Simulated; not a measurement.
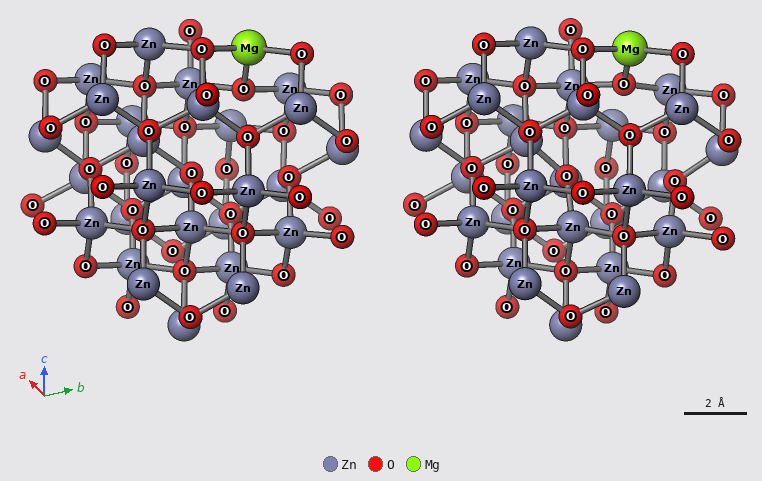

Two geometries of a defect cell of composition Zn$_{46}$O$_{48}$Mg (cell charge −1), drawn at one scale. One is the start of a relaxation, the other its converged end. A ball-and-stick model of the atoms within 5.8 Å of the atom that moves most (axes of the cell of the calculation (origin shifted)), seen from a free direction.

The calculation used DFT, PBEsol, PAW, plane waves. (plane-wave cutoff 420 eV; k-point mesh 1 × 1 × 1; mesh shifted by (0.25, 0.25, 0.25); collinear spin; atoms relaxed in a fixed cell; force threshold 0.03 eV/Å; at most 80 steps)

**Which of the two is the end point?**

The right one is the relaxed one. Over 5 geometry steps the energy falls by 1.355 eV per cell of the calculation. Largest force component: 1.4 eV/Å at the start, 0.0072 eV/Å at the end. The atom that moves furthest is an O atom (0.22 Å along [0 −3 −1]). Largest moves by element: O 0.22 Å, Zn 0.12 Å, Mg 0.04 Å. The cell stays as it was. Some distances before and after: O–Zn 2.019 → 1.902 Å, O–Zn 2.006 → 1.889 Å, O–Zn 1.977 → 1.874 Å, O–Zn 1.941 → 2.027 Å. Bond angles that change, for instance: O–Zn–O 106.4° → 118.0°, O–Zn–O 108.9° → 119.3°, O–Zn–O 108.0° → 118.1°.

Limits of the set-up: the cell is charged, on a uniform background, and energies carry no finite-size correction.

Time and hardware: the PBEsol relaxation behind this (95 atoms in its input) took 35 s (wall time) on one NVIDIA H100 GPU, with 4 threads of AMD EPYC 7R13. The command was `dft run in.yaml --threads 4 --pin off --max-ram 61750MiB --runs-dir r --events-out ev --progress --plain --backend cuda --devices 0, --max-vram 37GiB`. The host was shared with other jobs. The program was a development build.
